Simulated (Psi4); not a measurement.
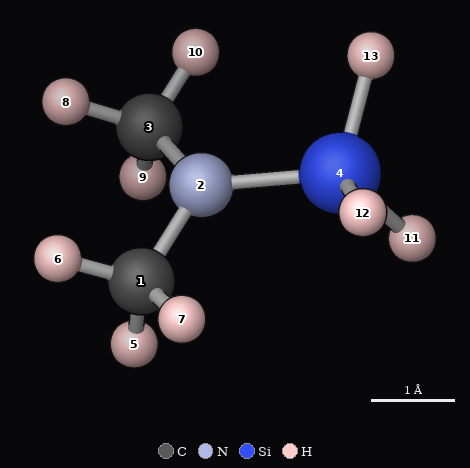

The structure (ball-and-stick view, seen at a tilt; atoms are numbered from 1 in the order of the input). Bond lengths as drawn: C–H 1.09 to 1.10 Å, C–N 1.44 Å, H–Si 1.49 to 1.50 Å and N–Si 1.72 Å.

# Run report: C₂H₉NSi, single-point calculation

System: C₂H₉NSi, SMILES CN(C)[SiH3].
Method: FNO-CCSD(T)/6-31G*, RHF (Psi4 1.11).

The geometry comes from this level: PBE0-D4/def2-TZVP.

## Input (job.inp)
```
memory 1600 MB

molecule geom {
  C     -0.853400     1.051500    -0.567400
  N     -0.064300     0.101400     0.176900
  C      1.257300     0.576800     0.503700
  Si    -0.404400    -1.580400     0.101900
  H     -0.416100     1.292500    -1.548500
  H     -0.947500     1.991500    -0.009400
  H     -1.860700     0.663700    -0.735400
  H      1.197400     1.509100     1.079000
  H      1.870100     0.778300    -0.388400
  H      1.787100    -0.156700     1.115700
  H      0.068700    -2.275300    -1.137100
  H     -1.879700    -1.752300     0.167000
  H      0.265600    -2.234700     1.256700
  units angstrom
  symmetry c1
}

set {
  basis           6-31G*
  puream          true
  scf_type        pk
  num_frozen_docc 8
  occ_tolerance   0.0003
}

energy('fno-ccsd(t)')
```

Run on 1 thread of AMD EPYC (Zen 3), 24 GiB of memory available, shared host.

Launched with:
```bash
psi4 job.inp job.out -n 1
```

## Output
```
Psi4 1.11 release

   => Loading Basis Set <=

    Name: 6-31G*
    Role: ORBITAL
    Keyword: BASIS

         ---------------------------------------------------------
                                   SCF
                              RHF Reference
                        1 Threads,   1525 MiB Core
         ---------------------------------------------------------

  ==> Geometry <==

    Molecular point group: c1
    Full point group: C1

    Geometry (in Angstrom), charge = 0, multiplicity = 1:

       Center              X                  Y                   Z               Mass
    ------------   -----------------  -----------------  -----------------  -----------------
         C           -0.756373203371     1.363830832980    -0.625515919005    12.000000000000
         N            0.032726796629     0.413730832980     0.118784080995    14.003074004430
         C            1.354326796629     0.889130832980     0.445584080995    12.000000000000
         SI          -0.307373203371    -1.268069167020     0.043784080995    27.976926534650
         H           -0.319073203371     1.604830832980    -1.606615919005     1.007825032230
         H           -0.850473203371     2.303830832980    -0.067515919005     1.007825032230
         H           -1.763673203371     0.976030832980    -0.793515919005     1.007825032230
         H            1.294426796629     1.821430832980     1.020884080995     1.007825032230
         H            1.967126796629     1.090630832980    -0.446515919005     1.007825032230
         H            1.884126796629     0.155630832980     1.057584080995     1.007825032230
         H            0.165726796629    -1.962969167020    -1.195215919005     1.007825032230
         H           -1.782673203371    -1.439969167020     0.108884080995     1.007825032230
         H            0.362626796629    -1.922369167020     1.198584080995     1.007825032230

  Running in c1 symmetry.

  Rotational constants: A =      0.28248  B =      0.14920  C =      0.10549 [cm^-1]
  Rotational constants: A =   8468.53191  B =   4472.86750  C =   3162.38336 [MHz]
  Nuclear repulsion =  180.635291661471058

  Charge       = 0
  Multiplicity = 1
  Electrons    = 42
  Nalpha       = 21
  Nbeta        = 21

  ==> Algorithm <==

  SCF Algorithm Type is PK.
  DIIS enabled.
  MOM disabled.
  Fractional occupation disabled.
  Guess Type is SAD.
  Energy threshold   = 1.00e-08
  Density threshold  = 1.00e-08
  Integral threshold = 1.00e-12

  ==> Primary Basis <==

  Basis Set: 6-31G*
    Blend: 6-31G*
    Number of shells: 44
    Number of basis functions: 78
    Number of Cartesian functions: 82
    Spherical Harmonics?: true
    Max angular momentum: 2

  ==> Integral Setup <==

  Using in-core PK algorithm.
   Calculation information:
      Number of atoms:                  13
      Number of AO shells:              44
      Number of primitives:            108
      Number of atomic orbitals:        82
      Number of basis functions:        78

      Integral cutoff                 1.00e-12
      Number of threads:                 1

  Performing in-core PK
  Using 9495642 doubles for integral storage.
  We computed 467024 shell quartets total.
  Whereas there are 490545 unique shell quartets.

  ==> DiskJK: Disk-Based J/K Matrices <==

    J tasked:                  Yes
    K tasked:                  Yes
    wK tasked:                  No
    Memory [MiB]:             1144
    Schwarz Cutoff:          1E-12

  Minimum eigenvalue in the overlap matrix is 9.7261430398E-03.
  Reciprocal condition number of the overlap matrix is 1.8378943094E-03.
    Using symmetric orthogonalization.

  ==> Pre-Iterations <==

  SCF Guess: Superposition of Atomic Densities via on-the-fly atomic UHF (no occupation information).

   -------------------------
    Irrep   Nso     Nmo
   -------------------------
     A         78      78
   -------------------------
    Total      78      78
   -------------------------

  ==> Iterations <==

                        Total Energy        Delta E     RMS |[F,P]|

   @RHF iter SAD:  -423.60436358035940   -4.23604e+02   0.00000e+00
   @RHF iter   1:  -424.23692511572841   -6.32562e-01   4.79796e-03 ADIIS/DIIS
   @RHF iter   2:  -424.31315913620557   -7.62340e-02   2.46640e-03 ADIIS/DIIS
   @RHF iter   3:  -424.33084100420695   -1.76819e-02   5.92477e-04 ADIIS/DIIS
   @RHF iter   4:  -424.33236667049465   -1.52567e-03   1.00788e-04 ADIIS/DIIS
   @RHF iter   5:  -424.33241496458709   -4.82941e-05   2.41382e-05 DIIS
   @RHF iter   6:  -424.33241767527295   -2.71069e-06   5.11736e-06 DIIS
   @RHF iter   7:  -424.33241783666512   -1.61392e-07   1.20733e-06 DIIS
   @RHF iter   8:  -424.33241784906977   -1.24047e-08   2.54072e-07 DIIS
   @RHF iter   9:  -424.33241784968135   -6.11578e-10   4.88203e-08 DIIS
   @RHF iter  10:  -424.33241784970460   -2.32490e-11   1.16133e-08 DIIS
   @RHF iter  11:  -424.33241784970608   -1.47793e-12   2.85336e-09 DIIS
  Energy and wave function converged.

  ==> Post-Iterations <==

    Orbital Energies [Eh]
    ---------------------

    Doubly Occupied:

       1A    -68.762365     2A    -15.537698     3A    -11.248041
       4A    -11.248021     5A     -6.122780     6A     -4.228681
       7A     -4.228550     8A     -4.227951     9A     -1.201866
      10A     -0.957203    11A     -0.859083    12A     -0.714868
      13A     -0.625958    14A     -0.612574    15A     -0.609848
      16A     -0.543060    17A     -0.518296    18A     -0.492878
      19A     -0.473515    20A     -0.471719    21A     -0.350136

    Virtual:

      22A      0.157532    23A      0.203802    24A      0.208602
      25A      0.247618    26A      0.292575    27A      0.308372
      28A      0.315355    29A      0.319951    30A      0.323146
      31A      0.343863    32A      0.352109    33A      0.396600
      34A      0.396615    35A      0.409017    36A      0.474537
      37A      0.589378    38A      0.671946    39A      0.732068
      40A      0.785754    41A      0.800685    42A      0.833892
      43A      0.877624    44A      0.897503    45A      0.925422
      46A      0.975382    47A      1.000675    48A      1.021239
      49A      1.101473    50A      1.127623    51A      1.141088
      52A      1.158880    53A      1.213548    54A      1.240660
      55A      1.252863    56A      1.276036    57A      1.314839
      58A      1.386999    59A      1.433172    60A      1.449489
      61A      1.466438    62A      1.689743    63A      1.697382
      64A      1.769283    65A      1.909969    66A      2.194507
      67A      2.272330    68A      2.356265    69A      2.368325
      70A      2.378021    71A      2.439976    72A      2.548171
      73A      2.584038    74A      2.676000    75A      2.815590
      76A      2.886275    77A      2.998100    78A      3.096915

    Final Occupation by Irrep:
              A
    DOCC [    21 ]
    NA   [    21 ]
    NB   [    21 ]

  @RHF Final Energy:  -424.33241784970608

   => Energetics <=

    Nuclear Repulsion Energy =            180.6352916614710580
    One-Electron Energy =                -941.8652383576517195
    Two-Electron Energy =                 336.8975288464745290
    Total Energy =                       -424.3324178497060757

Computation Completed

Properties will be evaluated at   0.000000,   0.000000,   0.000000 [a0]

Properties computed using the SCF density matrix

 Multipole Moments:

 ------------------------------------------------------------------------------------
     Multipole            Electronic (a.u.)      Nuclear  (a.u.)        Total (a.u.)
 ------------------------------------------------------------------------------------

 L = 1.  Multiply by 2.5417464519 to convert [e a0] to [Debye]
 Dipole X            :         -0.7586926            0.8914319            0.1327394
 Dipole Y            :         -2.1021941            2.4339578            0.3317636
 Dipole Z            :          0.5628467           -0.6775964           -0.1147498
 Magnitude           :                                                    0.3753057

 ------------------------------------------------------------------------------------

	total time  =          2 seconds =       0.03 minutes
 MINTS: Wrapper to libmints.

   Calculation information:
      Number of threads:                 1
      Number of atoms:                  13
      Number of AO shells:              44
      Number of SO shells:              44
      Number of primitives:            108
      Number of atomic orbitals:        82
      Number of basis functions:        78

      Number of irreps:                  1
      Integral cutoff                 1.00e-12
      Number of functions per irrep: [  78 ]

 OEINTS: Overlap, kinetic, potential, dipole, and quadrupole integrals
         stored in file 35.

      Computing two-electron integrals...done
      Computed 4613896 non-zero two-electron integrals.
        Stored in file 33.

        *******************************************************
        *                                                     *
        *               Frozen Natural Orbitals               *
        *                                                     *
        *******************************************************

        ==> Transform (OV|OV) integrals <==

	Presorting SO-basis two-electron integrals.
	Sorting File: SO Ints (nn|nn) nbuckets = 1
	Constructing frozen core operators
	Starting first half-transformation.
	Sorting half-transformed integrals.
	First half integral transformation complete.
	Starting second half-transformation.
	Two-electron integral transformation complete.

        ==> Build MP2 amplitudes, OPDM, and NOs <==

        OS MP2 correlation energy:            -0.386748814753
        SS MP2 correlation energy:            -0.114688017321
        MP2 correlation energy:               -0.501436832075
      * MP2 total energy:                   -424.833854681781

        Cutoff for significant NO occupancy: 3.000e-04

        No. virtuals per irrep (original):  [  57 ]
        No. virtuals per irrep (truncated): [  53 ]

        Retaining 53 of 57 virtual orbitals.

	total time  =          1 seconds =       0.02 minutes

        ==> Transform all two-electron integrals <==

	Presorting SO-basis two-electron integrals.
	Sorting File: SO Ints (nn|nn) nbuckets = 1
	Constructing frozen core operators
	Starting first half-transformation.
	Sorting half-transformed integrals.
	First half integral transformation complete.
	Starting second half-transformation.
	Two-electron integral transformation complete.

	total time  =          1 seconds =       0.02 minutes

        **********************************************************
        *                                                        *
        *                   CCSD Integral Sort                   *
        *                                                        *
        **********************************************************

        CC integral sort will use                     93.74 mb

        Number of (ab|cd) temporary files:                2
        Number of (ab|ci) temporary files:                3
        Starting temporary file number:                 270

        Initial sort........done.

        Sort (IJ|KL)........done.
        Sort (IJ|KA) 1/2....done.
        Sort (IJ|KA) 2/2....done.
        Sort (IA|JB)........done.
        Sort (IJ|AB)........done.
        Sort (IA|BC) 1/3....done.
        Sort (IA|BC) 2/3....done.
        Sort (IA|BC) 3/3....done.
        Sort (AB|CD) 1/2....done.
        Sort (AB|CD) 2/2....done.

	total time  =          1 seconds =       0.02 minutes

        *****************************************************
        *                                                   *
        *                       CCSD                        *
        *                                                   *
        *****************************************************

  ==> Input parameters <==

        Freeze core orbitals?                 yes
        Use frozen natural orbitals?          yes
        r_convergence:                  1.000e-07
        e_convergence:                  1.000e-06
        Number of DIIS vectors:                 8
        Number of frozen core orbitals:         8
        Number of active occupied orbitals:    13
        Number of active virtual orbitals:     53
        Number of frozen virtual orbitals:      4

  ==> Memory <==

        available memory =                           1525.88 mb
        minimum memory requirements for CCSD =         10.93 mb
        (T) algorithm:                                  8.22 mb (low-memory)
        memory requirements for CCSD(T) =               8.22 mb

  ==> Define tiling <==

        v(ab,cd) diagrams will be evaluated in   1 blocks.
        v(ab,ci) diagrams will be evaluated in   1 blocks over ov2.
        v(ab,ci) diagrams will be evaluated in   1 blocks over ov.

  Allocate cpu memory (    26.55 mb).....done.
  Initialize cpu memory..................done.

  ==> MP4(SDQ) <==

        1st-order doubles amplitudes...............done.
        MP2 energy.................................done.
        MP3 energy.................................done.
        2nd-order singles and doubles amplitudes...done.
        MP4(SD)....................................done.
        MP4(Q).....................................done.

  Begin singles and doubles coupled cluster iterations

   Iter  DIIS          Energy       d(Energy)          |d(T)|     time
      0   0 1   -0.5469429814   -0.5469429814    0.0212370187        1
      1   1 1   -0.5499296845   -0.0029867032    0.0089612074        0
      2   2 1   -0.5519536655   -0.0020239810    0.0039569721        0
      3   3 1   -0.5519568163   -0.0000031507    0.0007292033        0
      4   4 1   -0.5519039136    0.0000529027    0.0002823698        1
      5   5 1   -0.5519095772   -0.0000056636    0.0000683962        0
      6   6 1   -0.5519102547   -0.0000006776    0.0000243339        0
      7   7 1   -0.5519097161    0.0000005386    0.0000083699        0
      8   8 1   -0.5519096540    0.0000000621    0.0000022845        1
      9   8 2   -0.5519096354    0.0000000186    0.0000008381        0
     10   8 3   -0.5519096697   -0.0000000344    0.0000003556        0
     11   8 4   -0.5519096752   -0.0000000055    0.0000000840        0

  CCSD iterations converged!

        T1 diagnostic:                         0.010158131469
        D1 diagnostic:                         0.028839883267

        OS MP2 FNO correction:                -0.002455342060
        SS MP2 FNO correction:                -0.000546956663
        MP2 FNO correction:                   -0.003002298722

        OS MP2 correlation energy:            -0.386748814753
        SS MP2 correlation energy:            -0.114688017321
        MP2 correlation energy:               -0.501436832075
      * MP2 total energy:                   -424.833854681781

        OS MP2.5 correlation energy:          -0.409695283031
        SS MP2.5 correlation energy:          -0.112143615382
        MP2.5 correlation energy:             -0.521838898413
      * MP2.5 total energy:                 -424.854256748119

        OS MP3 correlation energy:            -0.432641751310
        SS MP3 correlation energy:            -0.109599213442
        MP3 correlation energy:               -0.542240964752
      * MP3 total energy:                   -424.874658814458

        OS MP4(SDQ) correlation energy:       -0.444678841359
        SS MP4(SDQ) correlation energy:       -0.103269791490
        MP4(SDQ) correlation energy:          -0.552858947259
      * MP4(SDQ) total energy:              -424.885276796965

        OS CCSD correlation energy:           -0.448208922519
        SS CCSD correlation energy:           -0.106703051413
        CCSD correlation energy:              -0.554911973932
      * CCSD total energy:                  -424.887329823638

  Total time for CCSD iterations:        2.44 s (user)
                                         0.66 s (system)
                                            3 s (total)

  Time per iteration:                    0.20 s (user)
                                         0.06 s (system)
                                         0.27 s (total)

	total time  =          3 seconds =       0.05 minutes

        ==> Resort (ov|vv) integrals for low-memory (T) computation <==

        *******************************************************
        *                                                     *
        *                      CCSD(T)                        *
        *                                                     *
        *******************************************************

        Using low-memory algorithm.

        num_threads:                      1
        available memory:        1525.88 mb
        memory requirements:        8.22 mb

        Number of abc combinations: 26235

        Computing (T) correction...

        % complete  total time
              10.0         0 s
              20.0         0 s
              30.0         1 s
              40.0         1 s
              50.0         2 s
              60.0         2 s
              70.0         2 s
              80.0         3 s
              90.0         3 s

        (T) energy                            -0.014029100798

        CCSD(T) correlation energy            -0.568941074730
      * CCSD(T) total energy                -424.901358924436

	total time  =          4 seconds =       0.07 minutes

    Psi4 run time: 0:00:14.55
```

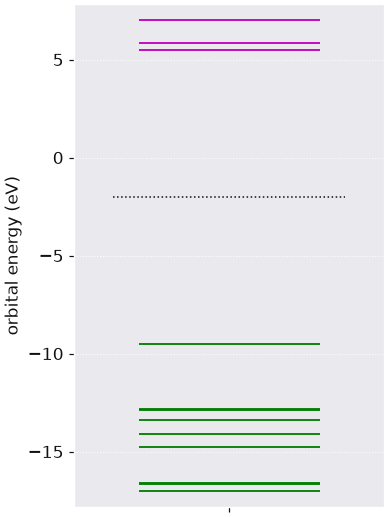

Orbital energies near the frontier (SCF reference); the dotted line parts filled from empty levels, and levels within 0.02 eV of each other stand side by side. Highest filled −9.53 eV, lowest empty 5.50 eV, 15.03 eV apart.

## Results in brief

| quantity | value |
| --- | --- |
| outcome | converged |
| total energy | −424.901359 hartree |
| SCF energy | −424.332418 hartree |
| MP2 energy | −424.833855 hartree |
| CCSD energy | −424.887330 hartree |
| correlation energy | −0.568941 hartree |
| (T) correction | −0.014029 hartree |
| basis functions | 78 |
| T1 diagnostic | 0.010 |
| HOMO of the SCF reference | −9.53 eV |
| LUMO of the SCF reference | 5.50 eV |
| wall time | 16 s |
| peak memory | 0.43 GiB |
